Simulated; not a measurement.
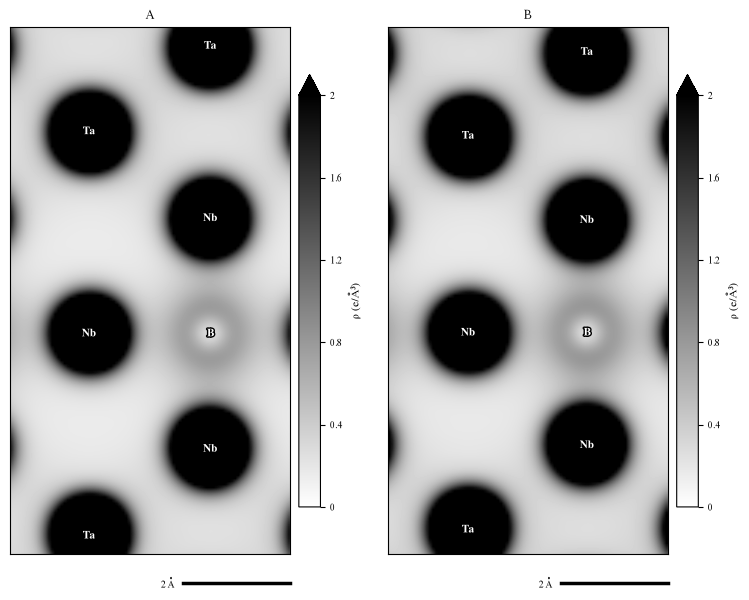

Ta$_{2}$Nb$_{3}$B. The valence pseudo-density of two cells that differ in size, on the (001) plane of each (indices in the axes of the calculation cell), at one length scale and on one colour scale: A has 15.7 Å³ an atom and B 14.7.

Space group I4/mmm; a generated structure, not necessarily the stable one.

These are results of DFT PBE, scalar-relativistic, plane waves, PAW, not measurements.

In a PAW calculation such maps are meaningful between the atoms, not at the nuclei.

Question: What does the compression do to the bonding and the properties?

Answer: From the larger cell to the smaller, the shortest Ta–Nb contact goes from 2.79 to 2.73 Å, and the density at its midpoint from 0.32 to 0.35 e/Å³; Ta–Ta goes from 2.78 to 2.72 Å, and the density at its midpoint from 0.35 to 0.38 e/Å³; Nb–B goes from 2.16 to 2.11 Å, and the density at its midpoint from 0.64 to 0.71 e/Å³; the pressure goes from 13 to 31 GPa.

Time and hardware: of two timed runs behind this (PBE fixed-volume relaxation; inputs of 6 atoms), the shorter took 1.7 min of wall time and the longer 1.9 min, on one thread of Intel Xeon 6975P-C (Granite Rapids). The hosts were shared with other jobs. The program was a development build.
